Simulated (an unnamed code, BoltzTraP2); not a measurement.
# Strain and the band edges of KCuI2 (invented, alpha-NaFeO2 type)

Aim: how do the band edges of KCuI2 (invented, alpha-NaFeO2 type) move and split under small strains? The cell was relaxed beforehand at this level; its volume lies 6.4 % under that of the starting entry.

Program: the unnamed code. Level of theory: DFT PBE, scalar-relativistic, plane waves, PAW. Results are calculated unless marked as measured.

### Step 1. Set-up

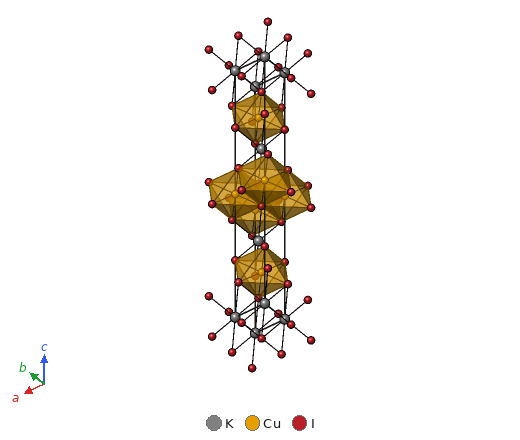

Start, viewed from a free direction; potassium grey, copper orange, iodine red. This picture shows the conventional cell, with its axes. Some periodic images of atoms are drawn too.

### Step 2. Tight relaxation

The runs that follow take small differences, which need a base closer to rest than an ordinary relaxation gives.

input.yaml

```yaml
crystal:
  lattice:
    - [2.2097666254, 1.275809356, 7.7745651871]
    - [-2.2097666254, 1.275809356, 7.7745651871]
    - [0.0, -2.551618712, 7.7745651871]
  atoms:
    - { symbol: K, position: [1.0, 0.0, 0.0] }
    - { symbol: Cu, position: [0.5, 0.5, 0.5] }
    - { symbol: I, position: [0.2312591592, 0.2312591592, 0.2312591592] }
    - { symbol: I, position: [0.7687408408, 0.7687408408, 0.7687408408] }
kpoints:
  mp_grid: { grid: [9, 9, 9] }
hamiltonian:
  xc: pbe
scf:
  occupations: { method: fixed }
output:
  forces: true
  stress: true
  eigenvalues: true
relax:
  adjacent_minimum: "off"
  f_tol: 0.001
  max_steps: 60
  cell: { stress_tol: 0.01 }
```

On the command line:

```console
dft run input.yaml --threads 2 --pin off --max-ram 5120MiB --backend cpu --events-out ev --progress --plain --runs-dir out
```

Numbers of over 12 decimals in the logs are rounded to 6 here.

What it wrote:

```text
[...]
cell:  # Å, volume = 131.4560 Å³
    - [2.209357, 1.275573, 7.774241]
    - [-2.209357, 1.275573, 7.774241]
    - [0, -2.551146, 7.774241]
  atoms:
    - { symbol: K, position: [1.000000, -5.551115123125783e-17, 0.0] }
    - { symbol: Cu, position: [0.500000, 0.500000, 0.500000] }
    - { symbol: I, position: [0.231268, 0.231268, 0.231268] }
    - { symbol: I, position: [0.768732, 0.768732, 0.768732] }
[key lines of the parts left out:]
SCF converged after 7 iterations
Free energy (F): -23191.242482 eV
Fermi energy:    6.393522 eV
P = ⅓ Tr σ = -0.0061 GPa (-0.061 kbar)
```

It took 25 s on 2 threads of Intel Xeon Platinum 8488C (Sapphire Rapids), shared host; peak memory 0.69 GiB; 49 s of CPU time.

Little changed from the start: no atom moved by 0.005 Å and no cell edge by 0.1 %.

This step gave:

| Item | Value |
| --- | --- |
| free energy | -23191.2425 eV |
| pressure | -0.006130 GPa |
| energy per atom | -5797.8106 eV |
| volume per atom | 32.86 Å³ |
| VBM k | 0.4444, 0.4444, 0.4444 |
| CBM k | 0, 0, 0 |
| gap on the ground-state mesh | 1.477 eV |
| direct gap on the ground-state mesh | 1.539 eV |

### Step 3. Curvature at the band edges

Central differences along 13 directions give the curvature at each extremum. Two step lengths are used, which the caption names.

input.yaml

```yaml
crystal:
  lattice:
    - [2.2093572056, 1.2755729774, 7.7742409555]
    - [-2.2093572056, 1.2755729774, 7.7742409555]
    - [0.0, -2.5511459548, 7.7742409555]
  atoms:
    - { symbol: K, position: [1.0, 0.0, 0.0] }
    - { symbol: Cu, position: [0.5, 0.5, 0.5] }
    - { symbol: I, position: [0.2312679504, 0.2312679504, 0.2312679504] }
    - { symbol: I, position: [0.7687320496, 0.7687320496, 0.7687320496] }
kpoints:
  mp_grid: { grid: [9, 9, 9] }
hamiltonian:
  xc: pbe
scf:
  occupations: { method: gaussian, width: 0.01 }
  n_extra_bands: 10
output:
  eigenvalues: true
  eigenstates:
    kpoints:
      - [0.0, 0.0, 0.0]
      - [0.002813041, -0.002813041, 0.0]
      - [0.00162411, 0.00162411, -0.00324822]
      - [0.009898471, 0.009898471, 0.009898471]
      - [0.00313754, -0.000840701, -0.002296838]
      - [0.000840701, -0.00313754, 0.002296838]
      - [0.008988396, 0.005010156, 0.006999276]
      - [-0.005010156, -0.008988396, -0.006999276]
      [... 204 more points cut here ...]
checkpoint:
  read: start.run
  write: ck
  compress: false
  write_wavefunctions: false
  write_every: 100000
```

What it wrote:

```text
Warning: checkpoint.read: basis.xc_grid differs: saved 2, current 1 (points along each axis for each point of the dense box; where the key is left out runs that use forces, runs that use the stress, dielectric runs by a finite field, finite-displacement phonons, runs of phonons.displacement_patterns under a GGA or a meta-GGA, phonons by method: dfpt, dielectric runs by the response, runs on support functions, runs on [...]
[...]
--- Band table (eV; the first three rows and the last of 85) ---
  k-point 0: bands = [... 27 lower, 5.4504, 5.5597, 6.3322, 6.3322, 7.8709, 9.8748, 10.6220, 11.7747, ... 6 higher]
  k-point 1: bands = [... 27 lower, 5.5245, 5.6138, 6.1955, 6.3113, 8.3269, 10.2167, 10.5165, 11.3139, ... 6 higher]
  k-point 2: bands = [... 27 lower, 5.5806, 5.6421, 6.0147, 6.2903, 8.9789, 10.0174, 10.6200, 11.7969, ... 6 higher]
  k-point 84: bands = [... 27 lower, 5.5176, 5.6472, 6.1988, 6.3485, 9.0589, 10.0946, 10.1973, 11.4528, ... 6 higher]
[key lines of the parts left out:]
SCF converged after 3 iterations
Free energy (F): -23191.242491 eV
Fermi energy:    7.132244 eV
```

The job ended after 20 s (2 threads; peak memory 0.82 GiB; 40 s of CPU time).

Numbers from this step:

```yaml
gap: 1.476 eV
least_direct_gap_at_the_extrema: 1.539 eV
```

Principal masses from central differences at 0.008 and 0.03 1/Å; none where several bands meet, where no mass tensor could be fitted or where the gap at the point is too small for a parabola. Band extrema:

```csv
band,point,k1,k2,k3,valleys in the zone,degeneracy,E - E_VBM (eV),direct gap there (eV),m1 (m_e),m2 (m_e),m3 (m_e),DOS mass of one valley (m_e),conductivity mass (m_e),non-parabolicity (1/eV)
conduction,Γ,0,0,0,1,1,1.476,1.539,0.235,0.235,0.259,0.243,0.243,-
conduction,F,0,-0.5,-0.5,3,1,1.892,1.998,0.359,0.539,0.664,0.504,0.488,-
valence,T,-0.5,-0.5,-0.5,1,2,0,2.512,-,-,-,-,-,-
valence,L,0,0,-0.5,3,1,-0.073,2.434,0.672,5.07,23.3,4.3,1.74,-
```

The refined gap is 1.476 eV, within a few meV of the value on the ground-state mesh. Spin–orbit coupling is left out, and with these heavy atoms it can move the edges and change the masses.

### Step 4. Strained cell: uniform, +0.5 %

Uniform scaling of the cell gives the volume potentials and the stiffness against it.

The cell differs from the one that the last finished run ended in (a 8.182 → 8.223 Å, b 8.182 → 8.223 Å, c 8.182 → 8.223 Å).

input.yaml

```yaml
crystal:
  lattice:
    - [2.2204039917, 1.2819508423, 7.8131121603]
    - [-2.2204039917, 1.2819508423, 7.8131121603]
    - [0.0, -2.5639016846, 7.8131121603]
  atoms:
    - { symbol: K, position: [1.0, 0.0, 0.0] }
    - { symbol: Cu, position: [0.5, 0.5, 0.5] }
    - { symbol: I, position: [0.2312679504, 0.2312679504, 0.2312679504] }
    - { symbol: I, position: [0.7687320496, 0.7687320496, 0.7687320496] }
kpoints:
  mp_grid: { grid: [6, 6, 6] }
hamiltonian:
  xc: pbe
scf:
  occupations: { method: gaussian, width: 0.01 }
  n_extra_bands: 8
output:
  forces: true
  stress: true
  eigenvalues: true
  eigenstates:
    kpoints:
      - [0.0, 0.0, 0.0]
      - [0.0, 0.5, 0.5]
      - [0.5, 0.0, 0.5]
      - [0.5, 0.5, 0.0]
      - [0.5, 0.5, 0.5]
  write_potential: true
  volumetric_format: npy
relax:
  adjacent_minimum: "off"
  f_tol: 0.002
  max_steps: 30
```

What it wrote:

```text
[...]
--- Relaxed structure (3 steps of the walk, 3 accepted, 0 SCFs on fresh bases) ---
  F+E_penalty+E_count = -23191.23985372 eV   max|allowed force component| = 1.076e-5 eV/Å
  atoms:
    - { symbol: K, position: [1.0, 0.0, 5.551115123125783e-17] }
    - { symbol: Cu, position: [0.5, 0.5, 0.5] }
    - { symbol: I, position: [0.231108, 0.231108, 0.231108] }
    - { symbol: I, position: [0.768892, 0.768892, 0.768892] }
[key lines of the parts left out:]
SCF converged after 5 iterations
Free energy (F): -23191.239854 eV
Fermi energy:    6.945999 eV
P = ⅓ Tr σ = -0.3241 GPa (-3.241 kbar)
```

Run time: 11 s. Hardware: 2 threads; peak memory 0.56 GiB.

No atom moved by 0.005 Å in the relaxation.

From the run's Fermi level; bands 1 to 31 are filled. Levels at the listed points:

```csv
k1,k2,k3,band 29 (eV),band 30 (eV),band 31 (eV),band 32 (eV),band 33 (eV),band 34 (eV)
0,0,0,-1.529,-0.7778,-0.7778,0.7185,2.765,3.481
0,0.5,0.5,-1.552,-0.9443,-0.8193,1.169,2.8,2.943
0.5,0,0.5,-1.552,-0.9443,-0.8193,1.169,2.8,2.943
0.5,0.5,0,-1.552,-0.9443,-0.8193,1.169,2.8,2.943
0.5,0.5,0.5,-1.52,-0.7186,-0.7186,1.738,2.678,2.95
```

The pressure is -0.32 GPa.

### Step 5. Strained cell: uniform, -0.5 %

The opposite sign, so that central differences cancel the even orders.

The cell differs from the one that the last finished run ended in (a 8.223 → 8.141 Å, b 8.223 → 8.141 Å, c 8.223 → 8.141 Å).

input.yaml: that of step 4 with these lines changed.

```diff
@@ -2,5 +2,5 @@
   lattice:
-    - [2.2204039917, 1.2819508423, 7.8131121603]
-    - [-2.2204039917, 1.2819508423, 7.8131121603]
-    - [0.0, -2.5639016846, 7.8131121603]
+    - [2.1983104196, 1.2691951125, 7.7353697507]
+    - [-2.1983104196, 1.2691951125, 7.7353697507]
+    - [0.0, -2.538390225, 7.7353697507]
   atoms:
```

What it wrote:

```text
[...]
Crystal: 4 atoms, lattice volume = 129.494 Å³
Basis set: ecut = 420 eV, 2539 PW (Γ), FFT grids on a1−a2, a2, −a2+a3, exchange–correlation on 60×120×60 points (8 copies of the dense FFT grid, shifted against one another)
Bands: 39, of which v1, the nominal top of the filled ones, is band 31 counted from 1 (30 counted from 0)
Symmetry: 12 space group operations
[...]
--- Relaxed structure (3 steps of the walk, 3 accepted, 0 SCFs on fresh bases) ---
  F+E_penalty+E_count = -23191.23981843 eV   max|allowed force component| = 2.318e-5 eV/Å
  atoms:
    - { symbol: K, position: [1.000000, -5.551115123125783e-17, 0.0] }
    - { symbol: Cu, position: [0.500000, 0.500000, 0.500000] }
    - { symbol: I, position: [0.231433, 0.231433, 0.231433] }
    - { symbol: I, position: [0.768567, 0.768567, 0.768567] }
[key lines of the parts left out:]
SCF converged after 5 iterations
Free energy (F): -23191.239818 eV
Fermi energy:    7.324855 eV
P = ⅓ Tr σ = 0.3454 GPa (3.454 kbar)
```

It took 11 s on 2 threads; peak memory 0.55 GiB.

No atom moved by 0.005 Å in the relaxation.

From the run's Fermi level; bands 1 to 31 are filled. Levels at the listed points:

```csv
k1,k2,k3,band 29 (eV),band 30 (eV),band 31 (eV),band 32 (eV),band 33 (eV),band 34 (eV)
0,0,0,-1.62,-0.825,-0.825,0.7575,2.718,3.494
0,0.5,0.5,-1.643,-0.9926,-0.8694,1.137,2.717,2.922
0.5,0,0.5,-1.643,-0.9926,-0.8694,1.137,2.717,2.922
0.5,0.5,0,-1.643,-0.9926,-0.8694,1.137,2.717,2.922
0.5,0.5,0.5,-1.609,-0.7576,-0.7576,1.811,2.627,2.994
```

The pressure is 0.35 GPa.

### Step 6. Strained cell: along x, +0.5 %

A stretch along x gives the potentials and stresses for that axis.

The cell differs from the one that the last finished run ended in (a 8.141 → 8.185 Å, b 8.141 → 8.185 Å, c 8.141 → 8.182 Å).

input.yaml: that of step 5 with these lines changed.

```diff
@@ -2,5 +2,5 @@
   lattice:
-    - [2.1983104196, 1.2691951125, 7.7353697507]
-    - [-2.1983104196, 1.2691951125, 7.7353697507]
-    - [0.0, -2.538390225, 7.7353697507]
+    - [2.2204039917, 1.2755729774, 7.7742409555]
+    - [-2.2204039917, 1.2755729774, 7.7742409555]
+    - [0.0, -2.5511459548, 7.7742409555]
   atoms:
```

What it wrote:

```text
[...]
Crystal: 4 atoms, lattice volume = 132.113 Å³
Basis set: ecut = 420 eV, 2605 PW (Γ), FFT grids on a1−a2, a2, −a2+a3, exchange–correlation on 60×120×60 points (8 copies of the dense FFT grid, shifted against one another)
Bands: 39, of which v1, the nominal top of the filled ones, is band 31 counted from 1 (30 counted from 0)
Symmetry: 4 space group operations
[...]
--- Relaxed structure (6 steps of the walk, 5 accepted, 0 SCFs on fresh bases) ---
  F+E_penalty+E_count = -23191.24188252 eV   max|allowed force component| = 3.394e-4 eV/Å
  atoms:
    - { symbol: K, position: [1.0, 5.551115123125783e-17, 0.0] }
    - { symbol: Cu, position: [0.5, 0.5, 0.5] }
    - { symbol: I, position: [0.234451, 0.234451, 0.224835] }
    - { symbol: I, position: [0.765549, 0.765549, 0.775165] }
[key lines of the parts left out:]
SCF converged after 2 iterations
Free energy (F): -23191.241883 eV
Fermi energy:    7.076577 eV
P = ⅓ Tr σ = -0.1039 GPa (-1.039 kbar)
```

It took 37 s on 2 threads; peak memory 0.65 GiB.

The steps of the relaxation:

```csv
step,energy less that of the first step (eV),largest force component (eV/Å)
1,0.0000,0.0133
2,-0.0001,0.0111
3,-0.0003,0.0068
4,-0.0003,0.0097
5,-0.0003,0.0003
6,-0.0003,0.0003
```

Relaxation step 4 was tried and not accepted.

The run keeps the 4 symmetry operations that it works with, so distortions that break them were not tested.

The atoms that moved most (Å):

```csv
atom,dx,dy,dz,length
I4,0.000,-0.025,0.001,0.025
I3,0.000,0.025,-0.001,0.025
```

Final coordinates:

```
K Cu I
1.0
     2.22040    1.27557    7.77424
    -2.22040    1.27557    7.77424
     0.00000   -2.55115    7.77424
K Cu I
1 1 2
Cartesian
  2.2204 1.2756 7.7742
  0.0000 0.0000 11.6614
  0.0000 0.0245 5.3933
  0.0000 -0.0245 17.9294
```

From the run's Fermi level; bands 1 to 31 are filled. Levels at the listed points:

```csv
k1,k2,k3,band 29 (eV),band 30 (eV),band 31 (eV),band 32 (eV),band 33 (eV),band 34 (eV)
0,0,0,-1.568,-0.8233,-0.7868,0.7239,2.736,3.491
0,0.5,0.5,-1.589,-0.9772,-0.8359,1.152,2.769,2.929
0.5,0,0.5,-1.589,-0.9772,-0.8359,1.152,2.769,2.929
0.5,0.5,0,-1.596,-0.9596,-0.8661,1.156,2.77,2.934
0.5,0.5,0.5,-1.558,-0.7615,-0.7239,1.748,2.649,2.97
```

From the first step to the last the energy fell by 0.000 eV, and the largest move was 0.025 Å (I4 and 1 other atom alike).

### Step 7. Strained cell: along x, -0.5 %

The opposite sign, so that central differences cancel the even orders.

The cell differs from the one that the last finished run ended in (γ 31.5 → 31.2°; other edges change by under 0.2 %).

input.yaml: that of step 6 with these lines changed.

```diff
@@ -2,4 +2,4 @@
   lattice:
-    - [2.2204039917, 1.2755729774, 7.7742409555]
-    - [-2.2204039917, 1.2755729774, 7.7742409555]
+    - [2.1983104196, 1.2755729774, 7.7742409555]
+    - [-2.1983104196, 1.2755729774, 7.7742409555]
     - [0.0, -2.5511459548, 7.7742409555]
```

What it wrote:

```text
[...]
Crystal: 4 atoms, lattice volume = 130.799 Å³
Basis set: ecut = 420 eV, 2585 PW (Γ), FFT grids on a1−a2, a2, −a2+a3, exchange–correlation on 60×120×60 points (8 copies of the dense FFT grid, shifted against one another)
Bands: 39, of which v1, the nominal top of the filled ones, is band 31 counted from 1 (30 counted from 0)
Symmetry: 4 space group operations
[...]
--- Relaxed structure (5 steps of the walk, 4 accepted, 0 SCFs on fresh bases) ---
  F+E_penalty+E_count = -23191.24181522 eV   max|allowed force component| = 2.509e-4 eV/Å
  atoms:
    - { symbol: K, position: [1.0, 5.551115123125783e-17, 0.0] }
    - { symbol: Cu, position: [0.5, 0.5, 0.5] }
    - { symbol: I, position: [0.228815, 0.228815, 0.236303] }
    - { symbol: I, position: [0.771185, 0.771185, 0.763697] }
[key lines of the parts left out:]
SCF converged after 6 iterations
Free energy (F): -23191.241815 eV
Fermi energy:    7.208412 eV
P = ⅓ Tr σ = 0.1102 GPa (1.102 kbar)
```

The job ended after 33 s (2 threads; peak memory 0.65 GiB; 64 s of CPU time).

Step by step:

```csv
step,energy less that of the first step (eV),largest force component (eV/Å)
1,0.0000,0.0131
2,-0.0001,0.0107
3,-0.0002,0.0029
4,-0.0002,0.0093
5,-0.0003,0.0003
```

Relaxation step 4 was tried and not accepted.

The run keeps the 4 symmetry operations that it works with, so distortions that break them were not tested.

The atoms that moved most (Å):

```csv
atom,dx,dy,dz,length
I3,0.000,-0.019,0.001,0.019
I4,0.000,0.019,-0.001,0.019
```

The relaxed structure:

```xyz
4
Lattice="2.1983 1.2756 7.7742 -2.1983 1.2756 7.7742 0.0000 -2.5511 7.7742" Properties=species:S:1:pos:R:3 pbc="T T T"
K     2.1983    1.2756    7.7742
Cu    0.0000    0.0000   11.6614
I     0.0000   -0.0191    5.3948
I     0.0000    0.0191   17.9279
```

From the run's Fermi level; bands 1 to 31 are filled. Levels at the listed points:

```csv
k1,k2,k3,band 29 (eV),band 30 (eV),band 31 (eV),band 32 (eV),band 33 (eV),band 34 (eV)
0,0,0,-1.598,-0.8312,-0.7996,0.7349,2.73,3.47
0,0.5,0.5,-1.621,-0.9794,-0.8678,1.138,2.733,2.917
0.5,0,0.5,-1.621,-0.9794,-0.8678,1.138,2.733,2.917
0.5,0.5,0,-1.617,-0.9939,-0.8427,1.14,2.732,2.917
0.5,0.5,0.5,-1.587,-0.7674,-0.7349,1.784,2.641,2.951
```

From the first step to the last the energy fell by 0.000 eV, and the largest move was 0.019 Å (I3 and 1 other atom alike).

### Step 8. Strained cell: along z, +0.5 %

A stretch along z gives the potentials and stresses for that axis.

The cell differs from the one that the last finished run ended in (a 8.179 → 8.219 Å, b 8.179 → 8.219 Å, c 8.182 → 8.219 Å).

input.yaml: that of step 7 with these lines changed.

```diff
@@ -2,5 +2,5 @@
   lattice:
-    - [2.1983104196, 1.2755729774, 7.7742409555]
-    - [-2.1983104196, 1.2755729774, 7.7742409555]
-    - [0.0, -2.5511459548, 7.7742409555]
+    - [2.2093572056, 1.2755729774, 7.8131121603]
+    - [-2.2093572056, 1.2755729774, 7.8131121603]
+    - [0.0, -2.5511459548, 7.8131121603]
   atoms:
```

What it wrote:

```text
[...]
Crystal: 4 atoms, lattice volume = 132.113 Å³
Basis set: ecut = 420 eV, 2595 PW (Γ), FFT grids on a1−a2, a2, −a2+a3, exchange–correlation on 60×120×60 points (8 copies of the dense FFT grid, shifted against one another)
Bands: 39, of which v1, the nominal top of the filled ones, is band 31 counted from 1 (30 counted from 0)
Symmetry: 12 space group operations
[...]
--- Relaxed structure (3 steps of the walk, 3 accepted, 0 SCFs on fresh bases) ---
  F+E_penalty+E_count = -23191.24146677 eV   max|allowed force component| = 9.661e-6 eV/Å
  atoms:
    - { symbol: K, position: [1.000000, -1.1102230246251565e-16, -5.551115123125783e-17] }
    - { symbol: Cu, position: [0.500000, 0.500000, 0.500000] }
    - { symbol: I, position: [0.231181, 0.231181, 0.231181] }
    - { symbol: I, position: [0.768819, 0.768819, 0.768819] }
[key lines of the parts left out:]
SCF converged after 5 iterations
Free energy (F): -23191.241467 eV
Fermi energy:    7.077171 eV
P = ⅓ Tr σ = -0.1199 GPa (-1.199 kbar)
```

Elapsed: 9.9 s, on 2 threads; peak memory 0.55 GiB; 19 s of CPU time.

From the run's Fermi level; bands 1 to 31 are filled. Levels at the listed points:

```csv
k1,k2,k3,band 29 (eV),band 30 (eV),band 31 (eV),band 32 (eV),band 33 (eV),band 34 (eV)
0,0,0,-1.559,-0.7892,-0.7892,0.7281,2.759,3.462
0,0.5,0.5,-1.58,-0.958,-0.8338,1.154,2.764,2.928
0.5,0,0.5,-1.58,-0.958,-0.8338,1.154,2.764,2.928
0.5,0.5,0,-1.58,-0.958,-0.8338,1.154,2.764,2.928
0.5,0.5,0.5,-1.549,-0.7281,-0.7281,1.773,2.67,2.928
```

(Continued in part 2 of 2.)

[Launcher and loader lines and one remark on files are left out of these logs.]

[Logs are printed without paths, hosts, clocks, repeated set-up lines and the standing remarks that a program may print on its own settings, such as how far it seeks lower states.]

[Hosts, paths, dates, database ids (printed as entryN), source tags and the programs' standing remarks are cut or masked in the printed files.]
